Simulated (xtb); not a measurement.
## C$_{2}$H$_{6}$AlFS: property calculation

- system: C$_{2}$H$_{6}$AlFS
- method: GFN2-xTB, GBSA solvent ch2cl2 (xtb 6.7.1)

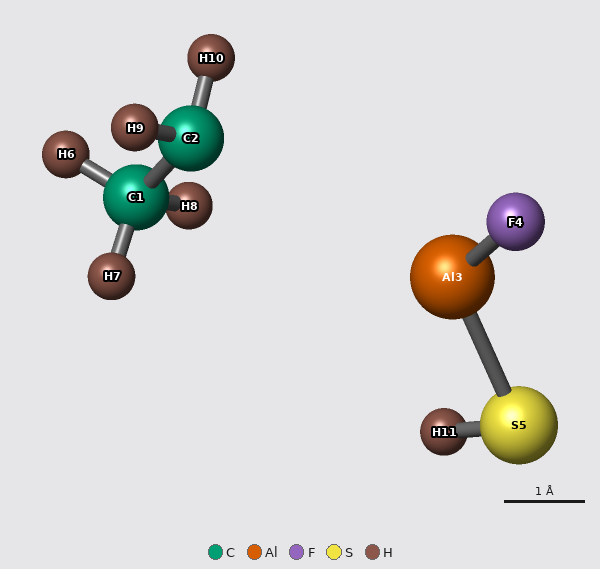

**Figure 1.** The structure (ball-and-stick view, seen at a tilt; atoms are numbered from 1 in the order of the input). Sticks mark near contacts.

Input file (coord):
```
$coord
     -0.726590246288      0.155154073736      6.177849182926  c
      0.608992589553      2.151906727156      4.558420034536  c
      0.825855669888      0.705202326009     -2.856615834647  al
      2.289242573264      2.695165193464     -4.758526913325  f
     -0.914037849768     -2.640629587233     -4.604727773220  s
     -0.694457343265      0.692749030848      8.165725792738  h
      0.195099104559     -1.676753990380      6.001229710140  h
     -2.694078600942     -0.060779261346      5.612839968924  h
      2.550686182606      2.401265537931      5.238880176396  h
     -0.298323504390      3.992263756776      4.852211975679  h
     -1.778003626412     -3.459839090341     -2.395970525330  h
$end
```

File .CHRG:
```
0
```

File .UHF:
```
0
```

Hardware: 1 thread of Arm Neoverse V1, 24 GiB of memory available, shared host.

Launch command:
```bash
xtb coord --json --gbsa ch2cl2 --gfn 2 --fod | tee xtb.out
```

What the program printed:
```
* xtb version 6.7.1
   ID    Z sym.   atoms
    1    6 c      1, 2
    2   13 al     3
    3    9 f      4
    4   16 s      5
    5    1 h      6-11

           -------------------------------------------------
          |                Calculation Setup                |
           -------------------------------------------------

          program call               : xtb coord --json --gbsa ch2cl2 --gfn 2 --fod
          coordinate file            : coord
          omp threads                :                     1

molecular fragmentation (1/2 indicates fragments):
11222111112
# atoms in fragment 1/2:     7     4
 fragment masses (1/2) :       29.06       79.05
CMA distance (Bohr)    :   9.602
constraining FC (au)   :  0.0500

           -------------------------------------------------
          |                 G F N 2 - x T B                 |
           -------------------------------------------------

      * Hamiltonian:
        H0-scaling (s, p, d)           1.850000    2.230000    2.230000
        zeta-weighting                 0.500000
      * Dispersion:
        s8                             2.700000
        a1                             0.520000
        a2                             5.000000
        s9                             5.000000
      * Repulsion:
        kExp                           1.500000    1.000000
        rExp                           1.000000
      * Coulomb:
        alpha                          2.000000
        third order                    shell-resolved
        anisotropic                    true
        a3                             3.000000
        a5                             4.000000
        cn-shift                       1.200000
        cn-exp                         4.000000
        max-rad                        5.000000

      * Solvation model:               GBSA
        Solvent                        ch2cl2
        Parameter file                 internal GFN2-xTB/GBSA
        Dielectric constant                8.9300E+00
        Reference state                gsolv [1 M gas/solution]
        Free energy shift                  4.4408E-03 Eh       2.7867E+00 kcal/mol
        Temperature                        2.9815E+02 K
        Density                            1.3300E+00 kg/L
        Solvent mass                       8.4930E+01 g/mol
        Interaction kernel             Still
        Born radius scaling (c1)           1.4917E+00
        Born radii integrator          GBOBC
        Born offset                        0.0000E+00 a0       0.0000E+00 AA
        H-bond correction              false
        Ion screening                  false
        Surface tension                    1.0000E-05 Eh       1.5569E+01 dyn/cm
        Grid points                               230 per atom

          ...................................................
          :                      SETUP                      :
          :.................................................:
          :  # basis functions                  38          :
          :  # atomic orbitals                  36          :
          :  # shells                           18          :
          :  # electrons                        30          :
          :  max. iterations                   250          :
          :  Hamiltonian                  GFN2-xTB          :
          :  restarted?                      false          :
          :  GBSA solvation                   true          :
          :  PC potential                    false          :
          :  electronic temp.         5000.0000000     K    :
          :  accuracy                    1.0000000          :
          :  -> integral cutoff          0.2500000E+02      :
          :  -> integral neglect         0.1000000E-07      :
          :  -> SCF convergence          0.1000000E-05 Eh   :
          :  -> wf. convergence          0.1000000E-03 e    :
          :  Broyden damping             0.4000000          :
          :  net charge                          0          :
          :  unpaired electrons                  0          :
          ...................................................

 iter      E             dE          RMSdq      gap      omega  full diag
   1    -16.5047188 -0.165047E+02  0.773E+00    0.47       0.0  T
   2    -16.4654276  0.392912E-01  0.550E+00    0.97       1.0  T
   3    -16.3390637  0.126364E+00  0.618E+00    1.43       1.0  T
   4    -16.5150554 -0.175992E+00  0.167E+00    0.64       1.0  T
   5    -16.5330998 -0.180443E-01  0.133E+00    0.43       1.0  T
   6    -16.5383348 -0.523502E-02  0.402E-01    0.41       1.0  T
   7    -16.5382974  0.373824E-04  0.130E-01    0.41       1.0  T
   8    -16.5382878  0.955129E-05  0.964E-02    0.41       1.0  T
   9    -16.5383546 -0.667568E-04  0.167E-02    0.41       1.8  T
  10    -16.5383544  0.188285E-06  0.124E-02    0.41       2.4  T
  11    -16.5383552 -0.779284E-06  0.488E-03    0.41       6.2  T
  12    -16.5383552 -0.554733E-07  0.241E-03    0.41      12.5  T
  13    -16.5383552 -0.124922E-07  0.153E-03    0.41      19.7  T
  14    -16.5383553 -0.115011E-07  0.118E-04    0.41     255.0  T
  15    -16.5383553 -0.952127E-11  0.309E-05    0.41     976.6  T

   *** convergence criteria satisfied after 15 iterations ***

         #    Occupation            Energy/Eh            Energy/eV
      -------------------------------------------------------------
         1        2.0000           -0.8150496             -22.1786
       ...           ...                  ...                  ...
         9        1.9999           -0.4943946             -13.4532
        10        1.9998           -0.4856488             -13.2152
        11        1.9990           -0.4571969             -12.4410
        12        1.9982           -0.4479192             -12.1885
        13        1.9959           -0.4344049             -11.8208
        14        1.9800           -0.4092787             -11.1370
        15        1.2456           -0.3444197              -9.3721 (HOMO)
        16        0.7802           -0.3294046              -8.9636 (LUMO)
        17        0.0011           -0.2180265              -5.9328
        18        0.0002           -0.1872414              -5.0951
        19        0.0000           -0.1666825              -4.5357
        20        0.0000           -0.1498250              -4.0769
       ...           ...                  ...                  ...
        36                          0.9101027              24.7652
      -------------------------------------------------------------
                  HL-Gap            0.0150151 Eh            0.4086 eV
             Fermi-level           -0.3364802 Eh           -9.1561 eV

 SCC (total)                   0 d,  0 h,  0 min,  0.007 sec
 SCC setup                      ...        0 min,  0.000 sec (  2.781%)
 Dispersion                     ...        0 min,  0.000 sec (  0.562%)
 classical contributions        ...        0 min,  0.000 sec (  0.110%)
 integral evaluation            ...        0 min,  0.001 sec ( 11.238%)
 iterations                     ...        0 min,  0.004 sec ( 63.446%)
 molecular gradient             ...        0 min,  0.001 sec ( 20.754%)
 printout                       ...        0 min,  0.000 sec (  0.933%)

         :::::::::::::::::::::::::::::::::::::::::::::::::::::
         ::                     SUMMARY                     ::
         :::::::::::::::::::::::::::::::::::::::::::::::::::::
         :: total energy             -16.408959755616 Eh    ::
         :: w/o Gsasa/hb/shift       -16.398659681023 Eh    ::
         :: gradient norm              0.063072460162 Eh/a0 ::
         :: HOMO-LUMO gap              0.408580920206 eV    ::
         ::.................................................::
         :: SCC energy               -16.538334019996 Eh    ::
         :: -> isotropic ES            0.039032667624 Eh    ::
         :: -> anisotropic ES          0.002555726791 Eh    ::
         :: -> anisotropic XC          0.005896367450 Eh    ::
         :: -> dispersion             -0.004484195089 Eh    ::
         :: -> Gsolv                  -0.015024507934 Eh    ::
         ::    -> Gelec               -0.004724433341 Eh    ::
         ::    -> Gsasa               -0.014740903766 Eh    ::
         ::    -> Ghb                  0.000000000000 Eh    ::
         ::    -> Gshift               0.004440829173 Eh    ::
         :: repulsion energy           0.129374264380 Eh    ::
         :: add. restraining           0.000000000000 Eh    ::
         :: total charge               0.000000000002 e     ::
         :::::::::::::::::::::::::::::::::::::::::::::::::::::

           -------------------------------------------------
          |                Property Printout                |
           -------------------------------------------------

    * Orbital Energies and Occupations

         #    Occupation            Energy/Eh            Energy/eV
      -------------------------------------------------------------
         1        2.0000           -0.8150496             -22.1786
       ...           ...                  ...                  ...
         3        2.0000           -0.6038657             -16.4320
         4        2.0000           -0.5570054             -15.1569
         5        2.0000           -0.5292030             -14.4003
         6        2.0000           -0.5206489             -14.1676
         7        2.0000           -0.5206191             -14.1668
         8        1.9999           -0.5026646             -13.6782
         9        1.9999           -0.4943946             -13.4532
        10        1.9998           -0.4856488             -13.2152
        11        1.9990           -0.4571969             -12.4410
        12        1.9982           -0.4479192             -12.1885
        13        1.9959           -0.4344049             -11.8208
        14        1.9800           -0.4092787             -11.1370
        15        1.2456           -0.3444197              -9.3721 (HOMO)
        16        0.7802           -0.3294046              -8.9636 (LUMO)
        17        0.0011           -0.2180265              -5.9328
        18        0.0002           -0.1872414              -5.0951
        19        0.0000           -0.1666825              -4.5357
        20        0.0000           -0.1498250              -4.0769
        21        0.0000           -0.1166372              -3.1739
        22        0.0000           -0.0773086              -2.1037
        23        0.0000           -0.0720593              -1.9608
        24                         -0.0067597              -0.1839
        25                         -0.0041346              -0.1125
        26                          0.0729513               1.9851
       ...                                ...                  ...
        36                          0.9101027              24.7652
      -------------------------------------------------------------
                  HL-Gap            0.0150151 Eh            0.4086 eV
             Fermi-level           -0.3364802 Eh           -9.1561 eV

     #   Z          covCN         q      C6AA      α(0)
     1   6          3.748    -0.100    22.481     6.763
     2   6          2.822    -0.115    30.902     9.109
     3  13          1.511     0.424   198.565    34.768
     4   9          0.672    -0.296    12.290     4.138
     5  16          1.762    -0.332   155.501    20.989
     6   1          0.925     0.060     2.199     2.319
     7   1          0.925     0.046     2.375     2.410
     8   1          0.925     0.046     2.375     2.410
     9   1          0.924     0.025     2.655     2.548
    10   1          0.924     0.025     2.654     2.548
    11   1          0.923     0.216     1.019     1.579

 Mol. C6AA /au·bohr⁶  :       2316.910713
 Mol. C8AA /au·bohr⁸  :     101346.922848
 Mol. α(0) /au        :         89.579869

NFOD :     1.5631

 Loewdin FODpop      n(s)   n(p)   n(d)
     1      0.0242   0.001  0.023  0.000
     2      0.6603   0.075  0.585  0.000
     3      0.5742   0.283  0.202  0.089
     4      0.0258   0.001  0.024  0.000
     5      0.2076   0.000  0.197  0.010
     6      0.0413   0.041  0.000  0.000
     7      0.0047   0.005  0.000  0.000
     8      0.0047   0.005  0.000  0.000
     9      0.0101   0.010  0.000  0.000
    10      0.0101   0.010  0.000  0.000
    11      0.0002   0.000  0.000  0.000

Wiberg/Mayer (AO) data.
largest (>0.10) Wiberg bond orders for each atom

 ---------------------------------------------------------------------------
     #   Z sym  total        # sym  WBO       # sym  WBO       # sym  WBO
 ---------------------------------------------------------------------------
     1   6      3.965 --     2      1.067     8      0.981     7      0.981
                             6      0.933
     2   6      3.100 --     1      1.067     9      0.974    10      0.974
     3  13      2.391 --     4      1.201     5      1.051
     4   9      1.224 --     3      1.201
     5  16      1.955 --     3      1.051    11      0.886
     6   1      0.942 --     1      0.933
     7   1      0.992 --     1      0.981
     8   1      0.992 --     1      0.981
     9   1      0.985 --     2      0.974
    10   1      0.985 --     2      0.974
    11   1      0.953 --     5      0.886
 ---------------------------------------------------------------------------

Topologies differ in total number of bonds
Writing topology from bond orders to xtbtopo.mol

molecular dipole:
                 x           y           z       tot (Debye)
 q only:       -0.503      -0.508       1.337
   full:       -0.399      -0.259       1.632       4.322
molecular quadrupole (traceless):
                xx          xy          yy          xz          yz          zz
 q only:        3.757      -1.646       2.154       1.797       0.213      -5.911
  q+dip:        3.455      -2.329       0.813       1.134      -0.467      -4.268
   full:        3.920      -2.931       0.698       1.392      -0.294      -4.618

 cube_pthr     :   0.050
 cube_step     :   0.400
 cube_boundoffset     :   3.000
 non-zero P (%):   4.723   nmat:      35
 Grid Boundaries (x y z) :
   5.5506861826060003        6.9922637567759995        11.165725792738000
  -5.6940786009419995       -6.4598390903410001       -7.7585269133250003
 Total # of points       47328
 writing fod.cub
 N    (numint) :  1.486
cpu  time for cube

           -------------------------------------------------
          | TOTAL ENERGY              -16.408959755616 Eh   |
          | GRADIENT NORM               0.063072460162 Eh/α |
          | HOMO-LUMO GAP               0.408580920206 eV   |
           -------------------------------------------------

------------------------------------------------------------------------
------------------------------------------------------------------------
 total:
 *  cpu-time:     0 d,  0 h,  0 min,  0.138 sec
 * ratio c/w:     1.000 speedup
 SCF:
 *  cpu-time:     0 d,  0 h,  0 min,  0.007 sec
 * ratio c/w:     1.000 speedup
```

File fod:
```
0.02418650
    0.66025422
    0.57417391
    0.02575584
    0.20759133
    0.04129028
    0.00472216
    0.00468614
    0.01012561
    0.01013424
    0.00021404
```

Standard error:
```
normal termination of xtb
```

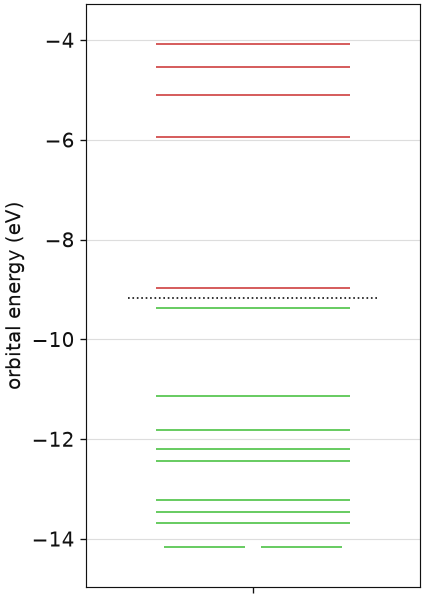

**Figure 2.** Orbital energies near the frontier; the dotted line parts filled from empty levels, and levels within 0.02 eV of each other stand side by side. Highest filled −9.37 eV, lowest empty −8.96 eV, 0.41 eV apart.

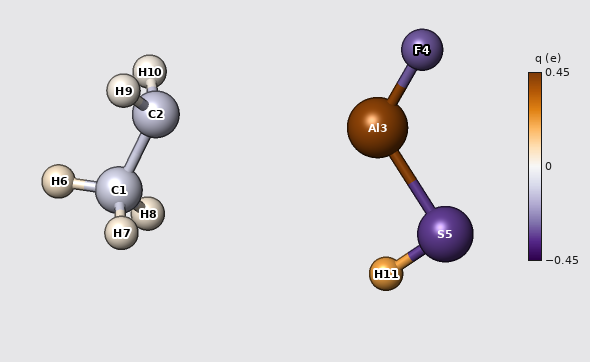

**Figure 3.** Mulliken charges, as the colour of each atom (ball-and-stick view, seen at a tilt; atoms are numbered from 1 in the order of the input). By element: C −0.11 to −0.10, Al +0.42, F −0.30, S −0.33 and H +0.03 to +0.22 e.

Results in brief:

- outcome: converged
- electrons treated: 30
- total energy: −16.408960 hartree
- dispersion energy: −0.004484 hartree
- solvation energy: −0.015025 hartree
- basis functions: 38
- HOMO: −9.37 eV
- LUMO: −8.96 eV
- dipole moment: 4.32 D
- peak memory: 0.072 GiB
